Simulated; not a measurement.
Pr: atomic calculation

- system: the neutral praseodymium atom in the configuration [Xe] 4f2 6s2 6p1.
- method: scalar-relativistic Kohn-Sham, r2SCAN, spin-unpolarised, spherical densities, finite nucleus (the in-house radial solver)

**The input**
```
Z 59
configuration [Xe] 4f2 6s2 6p1
relativity scalar-relativistic
functional r2scan,r2scan
spin unpolarised
nucleus finite rms 4.8919 fm
c 137.035999084
```

Energies in input and log are in hartree, lengths in bohr (the nuclear radius in fm).

**Log**
```
1s      1   2.0000       -1539.42478588
2s      1   2.0000        -248.69162611
2p      1   6.0000        -222.43787156
3s      1   2.0000         -54.24694301
3p      1   6.0000         -45.88496552
3d      1  10.0000         -34.15272819
4s      1   2.0000         -11.20109156
4p      1   6.0000          -8.44757663
4d      1  10.0000          -4.49388866
4f      1   2.0000          -0.33226002
5s      1   2.0000          -1.71242033
5p      1   6.0000          -1.01957359
6s      1   2.0000          -0.18776194
6p      1   1.0000          -0.08047098
Etot -9237.793030705423
Ekin 9811.04868224446
Encl -22390.832797307186
Eh 3557.803220822132
Exc -215.81213646482905
err 4.122914266978728e-06
it 12
```

**Orbitals**

```tsv
orbital	occupation	energy (eV)	⟨r⟩ (bohr)	outer maximum (bohr)
1s	2	−41889.9	0.02410	0.0154
2s	2	−6767.2	0.1030	0.0872
2p	6	−6052.8	0.09056	0.0703
3s	2	−1476.1	0.2719	0.249
3p	6	−1248.6	0.2701	0.244
3d	10	−929.343	0.2475	0.201
4s	2	−304.797	0.6217	0.579
4p	6	−229.870	0.6578	0.604
4d	10	−122.285	0.7234	0.634
5s	2	−46.597	1.480	1.34
5p	6	−27.744	1.700	1.50
4f	2	−9.041	1.033	0.677
6s	2	−5.109	4.138	3.60
6p	1	−2.190	5.189	4.46
```

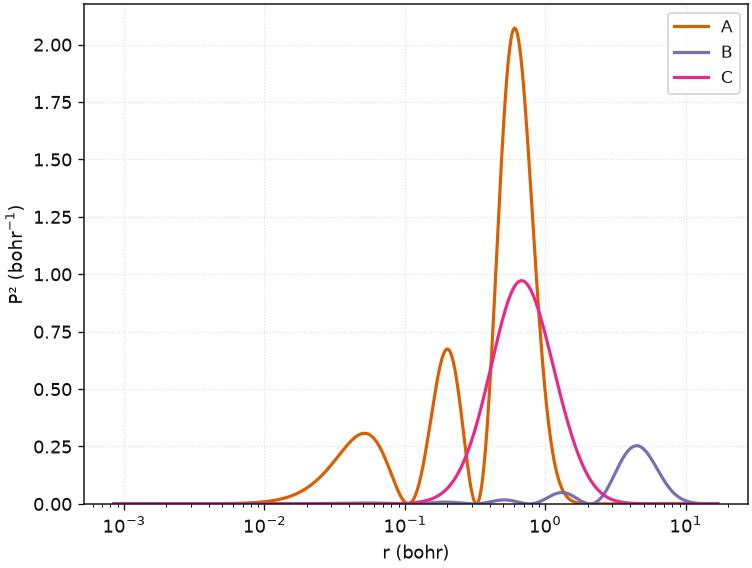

Figure 1. The radial probability densities P² of 6p, 4f and 4p. A is 4p; B is 6p; C is 4f. 4p: outer maximum at 0.604 bohr, ⟨r⟩ = 0.658 bohr, 2 nodes, eigenvalue −229.9 eV; 4f: outer maximum at 0.677 bohr, ⟨r⟩ = 1.03 bohr, 0 nodes, eigenvalue −9.04 eV; 6p: outer maximum at 4.46 bohr, ⟨r⟩ = 5.19 bohr, 4 nodes, eigenvalue −2.19 eV.

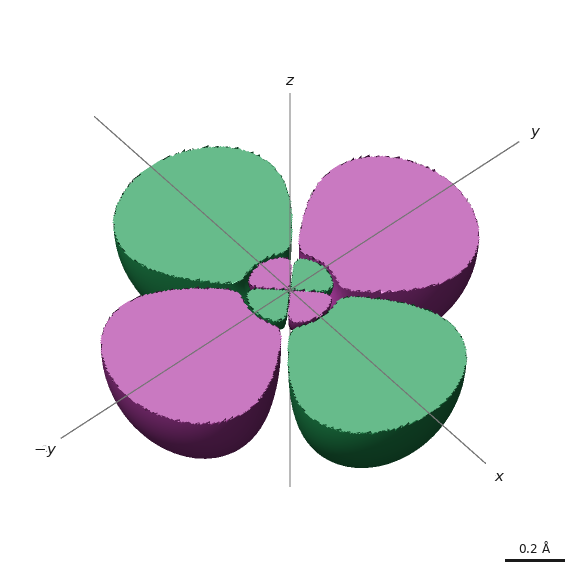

Figure 2. One occupied orbital is shown. The surface of constant |ψ| that holds about 95 % of the electron is drawn, green where ψ is positive and pink where it is negative, with the half in front of the xy plane cut away and the cut face painted. The radial function comes from the spherical calculation and is multiplied by a real spherical harmonic; the overall sign is chosen so that the largest lobe of P(r) is positive; at the scalar-relativistic level it is the large component. It is 4d(x²−y²). It has two nodal planes at 45° to x and y and 1 radial node, at r = 0.300 bohr. The outermost maximum of P² lies at 0.634 bohr, ⟨r⟩ = 0.723 bohr, 90 % of the charge lies within 1.09 bohr, and the eigenvalue is −122.3 eV, with 10 electrons in the shell.

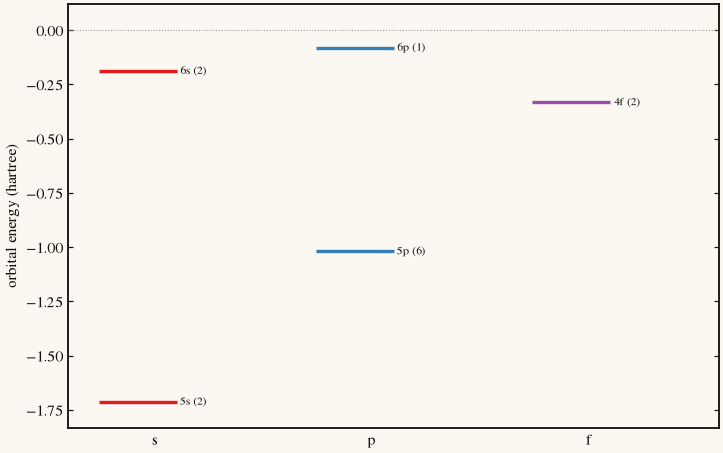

Figure 3. The outer levels are drawn by angular momentum (occupations in brackets). The highest occupied level is 6p at −0.0805 hartree. The highest 3 occupied levels, from the top down, are 6p (−0.0805 hartree), 6s (−0.188 hartree), 4f (−0.332 hartree). The open 4f shell lies under a filled one.

**Results in brief**

- outcome: converged
- total energy: −9237.7930 hartree
- kinetic energy: 9811.0487 hartree
- electron–nucleus energy: −22390.8328 hartree
- Hartree energy: 3557.8032 hartree
- exchange–correlation energy: −215.812136 hartree
- radius at density 0.001 e/bohr³: 5.76 bohr
- SCF iterations: 12
- hardware: 1 CPU thread, shared host

Run time: the run behind this took 0.13 s of wall time on one thread (processor not recorded).
